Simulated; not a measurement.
# W2NS2 MXene monolayer in a perpendicular field

Aim: how the W2NS2 MXene monolayer screens a field along its normal, and what the field does to its bands. A positive field points along +c.

Main program and level: unnamed code; plane-wave DFT, PBE-D3(BJ), built-in PAW.

### Step 1. Starting point

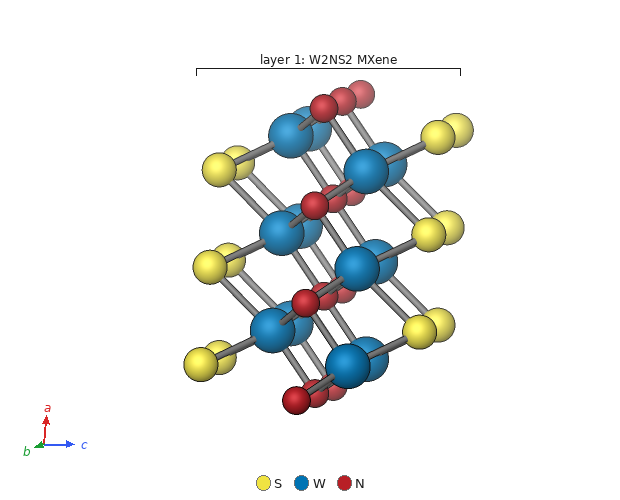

Start, viewed from the side, with the c axis across the page; sulfur yellow, tungsten blue, nitrogen red. 3×2×1 cells are drawn. Some periodic images of atoms are drawn too.

The cell holds 5 atoms: 2 S, 2 W and 1 N. Cell: a = 3.054 Å, b = 3.054 Å, c = 42.977 Å, α = 90.0°, β = 90.0°, γ = 120.0°. Vacuum lies along c.

### Step 2. Relaxing the slab

The starting cell is a guess, so the in-plane lattice and the atoms are relaxed first, with the slab cut off from its images along the normal.

The input, input.yaml:

```yaml
crystal:
  lattice:
    - [3.053908, 0.0, 0.0]
    - [-1.526954, 2.6447619088, 0.0]
    - [0.0, 0.0, 42.9772096949]
  atoms:
    - { symbol: S, position: [0.3333333333, 0.6666666667, 0.4304607054] }
    - { symbol: W, position: [0.6666666667, 0.3333333333, 0.4719620994], spin: 1.0 }
    - { symbol: "N", position: [0.0, 0.0, 0.5] }
    - { symbol: W, position: [0.3333333333, 0.6666666667, 0.5280379006], spin: 1.0 }
    - { symbol: S, position: [0.6666666667, 0.3333333333, 0.5695392946] }
  periodic: [true, true, false]
magnetization:
  spin_polarized: true
kpoints:
  mp_grid: { grid: [12, 12, 1] }
hamiltonian:
  xc: pbe
  dispersion: d3bj
scf:
  occupations: { method: fermi_dirac, width: 0.05 }
  convergence: { dr2_threshold: 1.0e-09 }
relax:
  f_tol: 0.004
  max_steps: 90
  cell: {}
output:
  write_potential: true
  write_density: true
  volumetric_format: npy
```

Command:

```bash
$ dft run input.yaml --threads 2 --pin off --max-ram 3072MiB --backend cpu --events-out ev --progress --plain --runs-dir out
```

Numbers of over 12 decimals in the logs are rounded to 6 here.

Log:

```text
Warning: relax.cell: scf.convergence.dr2_threshold = 1e-9 eV is looser than the 1.95870095071e-10 eV advised for a relaxation that steers and ends on the stress (1e-10 eV for each atom of the cell: 5, times the square of relax.cell.stress_2d_tol = 0.05 N/m over 16.0 Å (the atoms' height at the walk's start and 5 Å past either face), 3.129e-2 GPa, over a crystal's default 0.05). What an SCF threshold leaves in a stress goes as its square root, and in the free energy as the threshold itself, and one threshold admits the most on a small cell: [figures from the program's tests cut] Set scf.convergence.dr2_threshold to 1.95870095071e-10 eV or tighter. [rest of the remark cut]
Engine: dft, x86_64-unknown-linux-gnu
Pseudopotentials: kind: paw
Pseudopotential: S, paw, valence charge 6, recommended cutoff 420 eV (normal), S.paw
Pseudopotential: W, paw, valence charge 14, recommended cutoff 420 eV (normal), W.paw
Pseudopotential: N, paw, valence charge 5, recommended cutoff 420 eV (normal), N.paw
Functional definition: PBE
  parameter kappa = 0.804
  parameter beta = 0.066725
  exchange = pbe_x(kappa = kappa, mu = beta*pi^2/3)
  correlation = pbe_c(beta = beta)
Crystal: 5 atoms, lattice volume = 347.121 Å³
Basis set: ecut = 420 eV, 6731 PW (Γ), exchange–correlation on 48×48×576 points (8 copies of the dense FFT grid, shifted against one another)
Bands: 29, of which v1, the nominal top of the filled ones, is band 23 counted from 1 (22 counted from 0)
Symmetry: 12 space group operations
Space group: P-3m1 (ITA 164), of the structure as read, at distance tolerance 7.0e-5 Å
Magnetic group: BNS 164.85 (UNI 1315), of the structure as read, at distance tolerance 7.0e-5 Å
k-points: 19 of 144
Non-local potential: S, projectors of the file, l = 0: 2, l = 1: 2, l = 2: 2
Non-local potential: W, projectors of the file, l = 0: 3, l = 1: 2, l = 2: 2, l = 3: 1
Non-local potential: N, projectors of the file, l = 0: 2, l = 1: 2, l = 2: 1
PAW form: soft (Blöchl's): semilocal exchange-correlation on the pseudo side does not see the compensation charge
PAW one-centre angular grid: S, 110 points (default); XC on 64 Gauss nodes
PAW one-centre angular grid: W, 590 points (default); XC on 64 Gauss nodes
PAW one-centre angular grid: N, 110 points (default); XC on 64 Gauss nodes
Initial density: superposition of atomic densities (neutral atoms: chi_scale 0, normalization atom)
Starting moments: Σ|m| = 2 μB on 2 of 5 sites
Initial wavefunctions: pseudopotential atomic-orbital guess
Functional: x = pbe(κ = 0.804, μ = 0.219515), c = pbe(β = 0.066725)
SCF iter   1: F=—  HF=-22961.756209 eV  |F-HF|=—  |Δ(HF+E_count)|=         —  Δρ=2.36e-2 (↑2.36e-2 ↓1.93e-2)  dr2=7.60e0  dr2_m=9.58e-2  M=0.977 μB ∫|m|=1.123 μB  β_m=0.30  ethr=3.10e-3  ⟨swp⟩=16.5  Hψ=9261  notcnv=0
Mixer restart at iter 1: flushing history
preconditioner: auto → LDOS  [metal: Δε(μ)=0.056 eV  Ē_g=9.398 eV  σ=0.050 eV  W_gap=0.27  n_scr=26 (ndim 8)  ℏωp=10.7 eV  f_vac=0.769  D(μ)=2.88/eV (n_scr^D=16)]
spin=Collinear: LDOS preconditioning applied to the charge; magnetization (m = ρ↑ − ρ↓) channel mixes plain (no charge-response kernel on spin).
SCF iter   2: F=—  HF=-22960.807124 eV  |F-HF|=—  |Δ(HF+E_count)|=   9.49e-1  Δρ=1.71e-2 (↑1.71e-2 ↓1.43e-2)  dr2=4.16e0  dr2_m=5.77e-2  M=0.875 μB ∫|m|=1.011 μB  β_m=0.60  ethr=3.10e-3  ⟨swp⟩=3.6  Hψ=2401  notcnv=0  defer=26
SCF iter   3: F=—  HF=-22959.965131 eV  |F-HF|=—  |Δ(HF+E_count)|=   8.42e-1  Δρ=3.30e-3 (↑3.30e-3 ↓3.07e-3)  dr2=1.94e-1  dr2_m=1.16e-2  M=0.510 μB ∫|m|=0.592 μB  β_m=0.58  ethr=3.10e-3  ⟨swp⟩=4.3  Hψ=2771  notcnv=0  defer=26
SCF iter   4: F=—  HF=-22960.024400 eV  |F-HF|=—  |Δ(HF+E_count)|=         —  Δρ=3.03e-3 (↑2.55e-3 ↓3.03e-3)  dr2=1.61e-2  dr2_m=2.21e-2  M=0.169 μB ∫|m|=0.217 μB  β_m=0.58  ethr=4.32e-4  ⟨swp⟩=3.8  Hψ=2893  notcnv=0  defer=18
SCF iter   5: F=—  HF=-22960.025212 eV  |F-HF|=—  |Δ(HF+E_count)|=   8.11e-4  Δρ=1.58e-3 (↑1.48e-3 ↓1.58e-3)  dr2=1.96e-3  dr2_m=7.20e-3  M=0.106 μB ∫|m|=0.136 μB  β_m=0.79  ethr=3.58e-5  ⟨swp⟩=3.8  Hψ=2788  notcnv=0  defer=19
SCF iter   6: F=—  HF=-22960.026808 eV  |F-HF|=—  |Δ(HF+E_count)|=   1.60e-3  Δρ=3.39e-4 (↑2.51e-4 ↓3.39e-4)  dr2=2.31e-4  dr2_m=2.50e-4  M=0.025 μB ∫|m|=0.032 μB  β_m=0.84  ethr=4.35e-6  ⟨swp⟩=3.4  Hψ=2655  notcnv=0  defer=19
SCF iter   7: F=—  HF=-22960.026875 eV  |F-HF|=—  |Δ(HF+E_count)|=   6.74e-5  Δρ=7.99e-5 (↑7.99e-5 ↓5.70e-5)  dr2=2.02e-5  dr2_m=1.19e-5  M=0.006 μB ∫|m|=0.008 μB  β_m=0.80  ethr=5.12e-7  ⟨swp⟩=3.3  Hψ=2669  notcnv=0  defer=19
SCF iter   8: F=—  HF=-22960.026883 eV  |F-HF|=—  |Δ(HF+E_count)|=   7.86e-6  Δρ=2.13e-5 (↑1.23e-5 ↓2.13e-5)  dr2=2.34e-6  dr2_m=5.98e-7  M=0.001 μB ∫|m|=0.001 μB  β_m=0.82  ethr=4.48e-8  ⟨swp⟩=3.2  Hψ=2554  notcnv=0  defer=19
SCF iter   9: F=—  HF=-22960.026886 eV  |F-HF|=—  |Δ(HF+E_count)|=   2.30e-6  Δρ=6.48e-6 (↑6.48e-6 ↓4.08e-6)  dr2=9.05e-8  dr2_m=7.59e-8  M=0.000 μB ∫|m|=0.000 μB  β_m=0.88  ethr=5.21e-9  ⟨swp⟩=3.3  Hψ=2529  notcnv=0  defer=19
SCF iter  10: F=—  HF=-22960.026886 eV  |F-HF|=—  |Δ(HF+E_count)|=   3.66e-7  Δρ=2.04e-6 (↑2.04e-6 ↓1.45e-6)  dr2=3.23e-9  dr2_m=9.12e-9  M=0.000 μB ∫|m|=0.000 μB  β_m=0.94  ethr=2.01e-10  ⟨swp⟩=3.8  Hψ=2781  notcnv=0  defer=19
SCF iter  11: F=—  HF=-22960.026886 eV  |F-HF|=—  |Δ(HF+E_count)|=   3.01e-8  Δρ=2.17e-7 (↑2.13e-7 ↓2.17e-7)  dr2=1.77e-10  dr2_m=1.29e-10  M=0.000 μB ∫|m|=0.000 μB  β_m=0.97  ethr=7.17e-12  ⟨swp⟩=4.5  Hψ=3209  notcnv=0  defer=19
SCF iter  12: F=-22960.026886 eV  HF=-22960.026886 eV  |F-HF|=1.75e-10  |Δ(HF+E_count)|=   2.94e-9  Δρ=5.40e-8 (↑3.42e-8 ↓5.40e-8)  dr2=4.23e-11  dr2_m=1.37e-12  M=0.000 μB ∫|m|=0.000 μB  ethr=1.00e-12  ⟨swp⟩=9.9  Hψ=9590  notcnv=0
WARN: the starting moments were not kept: the SCF closed with an absolute magnetisation of 2.0e-6 μB, where they sum to 2 μB in size (2 sites). That is at most 0.1 of that sum. Measured as dr2_m measures the in/out step, that magnetisation stands 3.5e-13 eV from none, at or under the dr2_threshold of 1.0e-9 eV: it is no larger than a step whose dr2_m would equal this threshold. The system may hold no moment; this SCF [...]
SCF 1 converged in 12 iterations: F = -22960.026886 eV  dr2 = 4.23e-11
  greatest PAW one-centre occupation: 1.000 electrons in one spin orbital (limit 2), on the W atom at site 3 (counted from 0), in its partial waves of l = 0
[...]
relax step   5: F+E_penalty+E_count = -22960.66823447 eV  Δ(F+E_penalty+E_count) = -5.994e-2 eV  max|allowed force component| = 6.124e-2 eV/Å  Δτ_max = 0.0855 Å  P = -1.007 N/m  Ω = 336.253 Å³  energy of the carried Pulay correction = +2.399e-3 eV  fix = [c, alpha, beta]  reactions: c -0.000 N/m  (10 SCF iters, accepted)
[...]
relax step   6: F+E_penalty+E_count = -22960.67004044 eV  Δ(F+E_penalty+E_count) = -1.806e-3 eV  max|allowed force component| = 5.799e-3 eV/Å  Δτ_max = 0.0057 Å  P = -0.086 N/m  Ω = 334.179 Å³  energy of the carried Pulay correction = +2.866e-3 eV  fix = [c, alpha, beta]  reactions: c -0.000 N/m  (8 SCF iters, accepted)
[...]
relax step   7: F+E_penalty+E_count = -22960.67008421 eV  Δ(F+E_penalty+E_count) = -4.377e-5 eV  max|allowed force component| = 5.467e-4 eV/Å  Δτ_max = 0.0002 Å  P = -0.001 N/m  Ω = 334.030 Å³  energy of the carried Pulay correction = +2.899e-3 eV  fix = [c, alpha, beta]  reactions: c -0.000 N/m  (6 SCF iters, accepted)
[...]
relax step   8: F+E_penalty+E_count = -22960.66769567 eV  Δ(F+E_penalty+E_count) = +2.389e-3 eV  max|allowed force component| = 3.523e-4 eV/Å  Δτ_max = 0.0000 Å  P = -0.052 N/m  Ω = 334.030 Å³  fix = [c, alpha, beta]  reactions: c -0.000 N/m  stress off target by 5.18e-2 N/m on what of the cell is left free  SCF on the basis re-selected at this cell (its energy is not comparable with the rows above)  (5 SCF iters)
[...]
relax step   9: F+E_penalty+E_count = -22960.66773886 eV  Δ(F+E_penalty+E_count) = -4.319e-5 eV  max|allowed force component| = 7.355e-4 eV/Å  Δτ_max = 0.0008 Å  P = +0.001 N/m  Ω = 333.866 Å³  energy of the carried Pulay correction = +3.681e-5 eV  fix = [c, alpha, beta]  reactions: c +0.000 N/m  (6 SCF iters, accepted)
iter 1 solved again at ethr=3.31e-7 eV; its pass at ethr=3.10e-3 eV (dr2=1.49e-4 eV) is discarded
SCF iter   1: F=—  HF=-22960.667537 eV  |F-HF|=—  |Δ(HF+E_count)|=         —  Δρ=6.99e-7 (↑6.93e-7 ↓6.99e-7)  dr2=3.95e-9  dr2_m=1.22e-11  M=0.000 μB ∫|m|=0.000 μB  β_m=0.65  ethr=3.31e-7  ⟨swp⟩=7.1  Hψ=15244  notcnv=0
eigensolver tolerance schedule: the retry pair's looser diagonalisation over-reported the residual by 37757.04 of it (diagonalisation noise at an unbounded share of the residual, at the tolerance the schedule requests for it); recorded, not acted on — ethr = c·dr2/N_el stays at c = 1.0e-1
preconditioner: auto → LDOS  [metal: Δε(μ)=0.043 eV  Ē_g=8.846 eV  σ=0.050 eV  W_gap=0.21  n_scr=22 (ndim 8)  ℏωp=10.9 eV  f_vac=0.769  D(μ)=2.70/eV (n_scr^D=16)]
spin=Collinear: LDOS preconditioning applied to the charge; magnetization (m = ρ↑ − ρ↓) channel mixes plain (no charge-response kernel on spin).
SCF iter   2: F=—  HF=-22960.667699 eV  |F-HF|=—  |Δ(HF+E_count)|=   1.63e-4  Δρ=4.24e-7 (↑4.24e-7 ↓4.20e-7)  dr2=2.75e-9  dr2_m=3.81e-12  M=0.000 μB ∫|m|=0.000 μB  β_m=0.34  ethr=8.78e-12  ⟨swp⟩=8.4  Hψ=6098  notcnv=0
SCF iter   3: F=—  HF=-22960.667699 eV  |F-HF|=—  |Δ(HF+E_count)|=   2.74e-9  Δρ=2.65e-7 (↑2.65e-7 ↓2.57e-7)  dr2=5.32e-10  dr2_m=3.70e-12  M=0.000 μB ∫|m|=0.000 μB  β_m=0.67  ethr=6.11e-12  ⟨swp⟩=3.3  Hψ=1993  notcnv=0
SCF iter   4: F=-22960.667699 eV  HF=-22960.667699 eV  |F-HF|=1.27e-10  |Δ(HF+E_count)|=  4.73e-10  Δρ=7.23e-8 (↑6.91e-8 ↓7.23e-8)  dr2=2.40e-11  dr2_m=7.78e-13  M=0.000 μB ∫|m|=0.000 μB  ethr=1.18e-12  ⟨swp⟩=15.4  Hψ=10870  notcnv=0
the starting moments were not kept: the SCF closed with an absolute magnetisation of 2.3e-6 μB, where they sum to 2 μB in size (2 sites). That is at most 0.1 of that sum. Measured as dr2_m measures the in/out step, that magnetisation stands 5.0e-13 eV from none, at or under the dr2_threshold of 1.0e-9 eV: it is no larger than a step whose dr2_m would equal this threshold.
SCF 10 converged in 4 iterations: F = -22960.667699 eV  dr2 = 2.40e-11
relax step  10: F+E_penalty+E_count = -22960.66769925 eV  Δ(F+E_penalty+E_count) = +3.961e-5 eV  max|allowed force component| = 7.417e-4 eV/Å  Δτ_max = 0.0000 Å  P = +0.001 N/m  Ω = 333.866 Å³  fix = [c, alpha, beta]  reactions: c +0.000 N/m  stress off target by 6.03e-4 N/m on what of the cell is left free  SCF on the basis re-selected at this cell (its energy is not comparable with the rows above)  (4 SCF iters)
basis re-selected at this cell: Δ(F+E_penalty+E_count) = +3.961e-5 eV, ΔP = -0.000 N/m vs the last step (what re-selecting the basis moved, of the pressure what is left beyond the Pulay correction that the steps carried, after the strain that the cell walked since its last selection, with what the two solves' SCF thresholds leave and, on support functions, any second-order correction that the steps lacked; it is no m [...]
SCF converged after 4 iterations
Magnetization: 0.0000 μB (22.5000 up, 22.5000 down)
Absolute magnetization: 0.0000 μB (∫|ρ↑−ρ↓|, with the PAW one-centre terms)
Spin contamination: 0.0000 ħ² per cell (⟨S²⟩ above its minimum at these occupations)
Per-site moments (μB) at R_I (Å): [(-1.0313846291155302e-7, 0.987563), (5.224215693788086e-7, 0.920175), (1.2681467775458532e-7, 0.920175), (5.224215693692867e-7, 0.920175), (-1.0313846290941657e-7, 0.987563)]
Free energy (F): -22960.667699 eV
Harris-Foulkes:  -22960.667699 eV  (|F-HF|=1.27e-10)
Internal energy: -22960.645992 eV  (E = F + TS)
E sigma→0 (E₀):  -22960.656845 eV
Entropy (-TS):   -0.021708 eV (-4.342 meV/atom)
Fermi energy:    -4.970321 eV
--- Per-component energies (eV) ---
  E_band       = -1180.329364
  E_kinetic    = 1251.660465
  E_local      = -201019.213992  (includes V_loc(G=0)·N_el)
  E_nonlocal   = 104.197447
  E_hartree    = 99746.952476
  E_xc         = -790.006242
  E_vxc        = -731.445613  (∫ρ·V_xc dr)
  E_paw        = -18453.027232  (= ΣΔE_a)
  E_vpaw       = -279.432349  (= ΣTr[D̂ρ^β])
  E_aug_tail   = -0.000055  (compensation charges beyond the density's cutoff)
  E_ewald      = 96200.648219
  E_disp       = -1.857077  (pairwise vdW)
  E_smearing   = -0.021708  (= −TS)
  E_closure    = 0.000000  (closes the sum)
  Σ components = -22960.667699   (vs F -22960.667699, Δ=0.00e0)
--- Forces (eV/Å), atoms counted from 1 ---
  atom   1  S     -0.00000000    -0.00000000    -0.00074170
  atom   2  W     -0.00000000     0.00000000     0.00028608
  atom   3  N      0.00000000     0.00000000     0.00000000
  atom   4  W     -0.00000000    -0.00000000    -0.00028608
  atom   5  S      0.00000000     0.00000000     0.00074170
  max |Σ_I F_I| component: 9.25e-18 eV/Å
--- 2D stress c σ (N/m, compression-positive) ---
        0.000603       0.000000       0.000000
        0.000000       0.000603       0.000000
        0.000000       0.000000       0.000000
  P = ½ c Tr σ = 0.0006 N/m
--- Band table (eV; the first three rows and the last of 38) ---
  k-point 0 ↑: bands = [... 19 lower, -5.6742, -5.6742, -5.6690, -5.6690, -5.5101, -4.8218, -4.8218, -2.2651, ... 2 higher]
  k-point 1 ↑: bands = [... 19 lower, -6.7181, -6.4541, -5.4042, -5.2627, -4.9661, -4.8297, -4.7520, -2.5391, ... 2 higher]
  k-point 2 ↑: bands = [... 19 lower, -6.9096, -6.9088, -6.0157, -5.2039, -5.0552, -4.2666, -3.9463, -2.5806, ... 2 higher]
  k-point 18 ↓: bands = [... 19 lower, -9.2184, -5.1711, -4.6867, -4.6867, -4.0592, -3.2920, -3.2920, -2.2858, ... 2 higher]
  the weakly bound empty levels are not read free of the cell's end (no_gap_told)
--- Relaxed structure (8 steps of the walk, 7 accepted, 2 SCFs on fresh bases) ---
  F+E_penalty+E_count = -22960.66769925 eV   max|allowed force component| = 7.417e-4 eV/Å   (the final SCF, on the basis selected at the relaxed cell)
  cell:  # Å, volume = 333.8660 Å³
    - [2.995034, 0.0, 0]
    - [-1.497517, 2.593775, 0]
    - [0, 0, 42.9772096949]
  atoms:
    - { symbol: S, position: [0.333333, 0.666667, 0.428682] }
    - { symbol: W, position: [0.666667, 0.333333, 0.467209] }
    - { symbol: N, position: [0, 0, 0.5] }
    - { symbol: W, position: [0.333333, 0.666667, 0.532791] }
    - { symbol: S, position: [0.666667, 0.333333, 0.571318] }
```

Run time: 3.3 min. Hardware: 2 threads of Intel Xeon at 2.70GHz, shared host; peak memory 0.84 GiB; 6.2 min of CPU time.

Relaxation path:

```csv
step,energy less that of the first step (eV),largest force component (eV/Å),volume (Å³)
1,0.0000,3.3918,347.12
2,-0.4703,0.6941,355.40
3,-0.5814,0.4447,349.27
4,-0.5803,0.6218,328.19
5,-0.6413,0.0612,336.25
6,-0.6432,0.0058,334.18
7,-0.6432,0.0005,334.03
8*,-0.6408,0.0004,334.03
9,-0.6409,0.0007,333.87
10*,-0.6408,0.0007,333.87
```

Relaxation steps marked * repeat the geometry before them on a plane-wave basis chosen anew for their cell, so energy and pressure can jump there. Relaxation step 4 was tried and not accepted.

The run keeps the 12 symmetry operations that it works with, so distortions that break them were not tested.

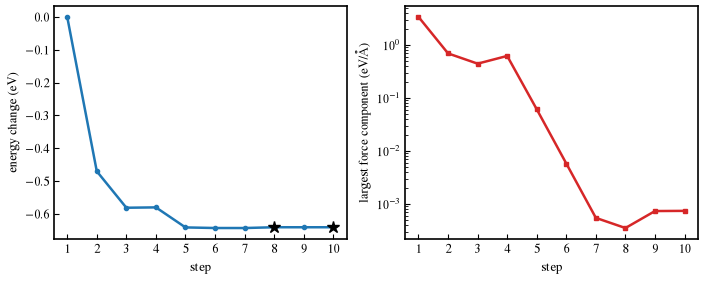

Energy and largest force along the relaxation. Stars mark steps on a basis chosen anew.

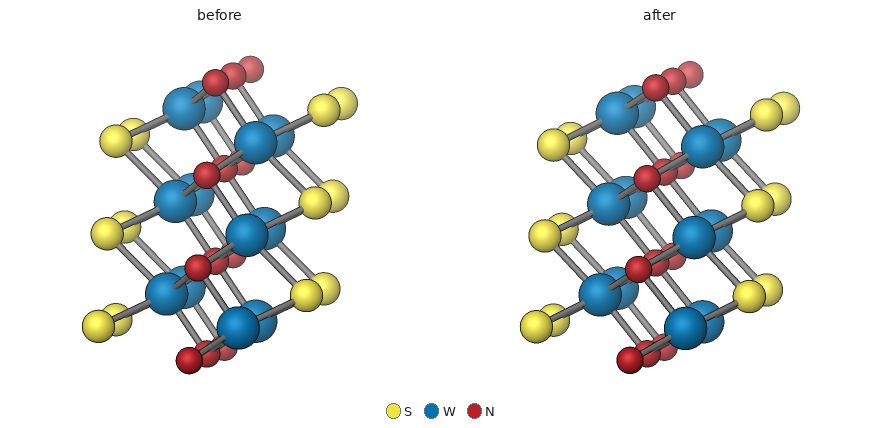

The structure before and after the relaxation, drawn at the same scale.

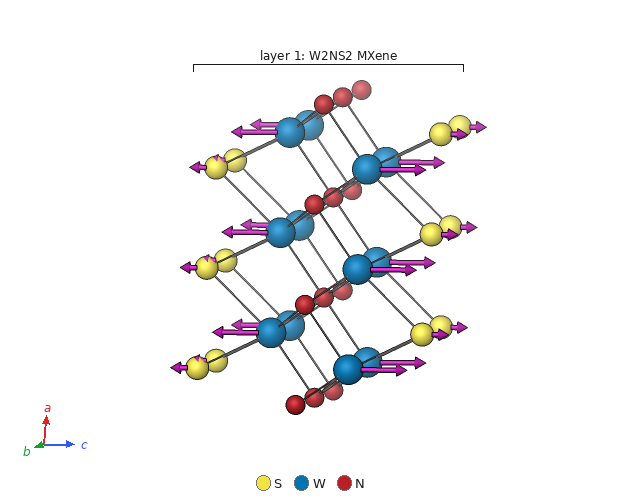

Displacements in the relaxation, exaggerated, measured against the changing cell; the longest in the cell stands for 0.20 Å. 3×2×1 cells are drawn. Some periodic images of atoms are drawn too.

```csv
cell as run,before,after,change
a (Å),3.054,2.995,-1.9 %
b (Å),3.054,2.995,-1.9 %
```

The atoms that moved most (Å, along periodic axes as changes of fractional coordinates times the final cell, across vacuum about the mean position):

```csv
atom,dx,dy,dz,length
W4,0.000,0.000,0.204,0.204
W2,0.000,0.000,-0.204,0.204
S1,0.000,0.000,-0.076,0.076
S5,0.000,0.000,0.076,0.076
```

The relaxed structure:

```xyz
5
Lattice="2.9950 0.0000 0.0000 -1.4975 2.5938 0.0000 0.0000 0.0000 42.9772" Properties=species:S:1:pos:R:3
S     0.0000    1.7292   18.4235
W     1.4975    0.8646   20.0793
N     0.0000    0.0000   21.4886
W     0.0000    1.7292   22.8979
S     1.4975    0.8646   24.5537
```

Numbers from this step:

```yaml
energy_at_zero_smearing: -22960.6568 eV
```

The lattice constant a goes from 3.054 to 2.995 Å.

(Part 1 of 2 ends here.)

[Logs are printed without paths, hosts, clocks, repeated set-up lines and the standing remarks that a program may print on its own settings, such as how far it seeks lower states.]

[Hosts, paths, dates, database ids (printed as entryN), source tags and the programs' standing remarks are cut or masked in the printed files.]

[Maps of the electrostatic potential energy from the program leave out the sawtooth potential of an applied field or a dipole correction, so their vacuum need not be flat; planar profiles and work functions include it.]
